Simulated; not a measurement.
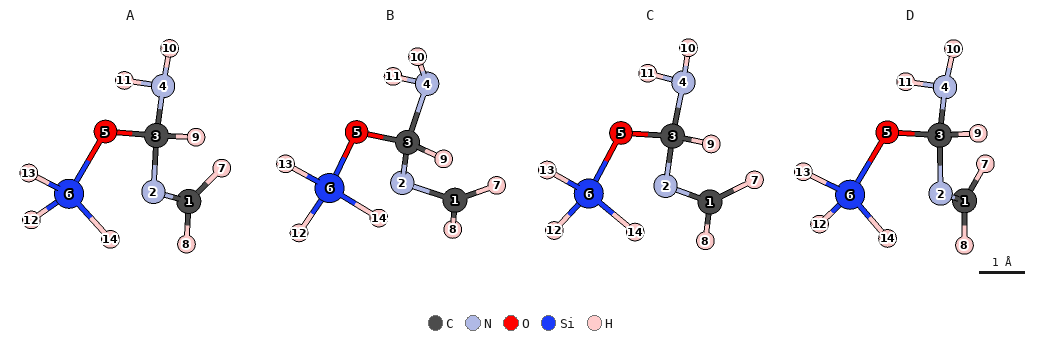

4 geometries from one relaxation of C2H8N2OSi, in shuffled order. A ball-and-stick model, seen from a free direction.

The run was meant to prepare an end point of a later path (hydrogen shift) calculation, from a guessed geometry; whether the relaxed structure still is that end point isn't judged here.

Computed with RKS PBE0-D4/def2-SVP. Settings: no spin polarisation; force threshold 0.02 eV/Å; at most 50 steps.

Question: Order the frames from highest to lowest energy.

Answer: B, C, A, D. They are steps 0, 6, 12, 23, at +86.3 kJ/mol, +14.9 kJ/mol, +3.63 kJ/mol relative to the last. After 18 accepted moves (23 points after the start) the energy has fallen by 86.3 kJ/mol. The largest force component goes from 5.3 to 0.014 eV/Å. The line search rejected the trial steps at points 2, 10, 15, 17, 19 of the run, counted from 0. The atom that moves furthest after the best rigid fit is H7 (1.15 Å). By element the largest moves are H 1.15 Å, N 0.94 Å, C 0.45 Å, O 0.39 Å, Si 0.26 Å. Near-neighbour distances that change, for instance: N2–Si6 3.258 → 2.713 Å, C1–N2 1.339 → 1.262 Å, N4–H11 1.082 → 1.020 Å, N4–H10 0.960 → 1.017 Å. Bond angles that change, for instance: C3–N4–H11 97.3° → 109.3°, N2–C3–O5 117.4° → 106.6°, N4–C3–O5 105.0° → 112.6°. Among other motions, groups turn about N2–C3 by about 50°, C3–O5 by about 45°, C3–N4 by about 30°.

Cost: the PBE0-D4/def2-SVP relaxation behind this (14 atoms in its input) took 54 s on 2 threads of AMD EPYC 9R45 (Zen 5), with a peak memory of 0.35 GiB. Command: `dft run input.yaml --threads 2 --pin off --max-ram 3072MiB --backend cpu --events-out ev --progress --plain --runs-dir out`. The host was shared, so the time is rough. The program was a development build.
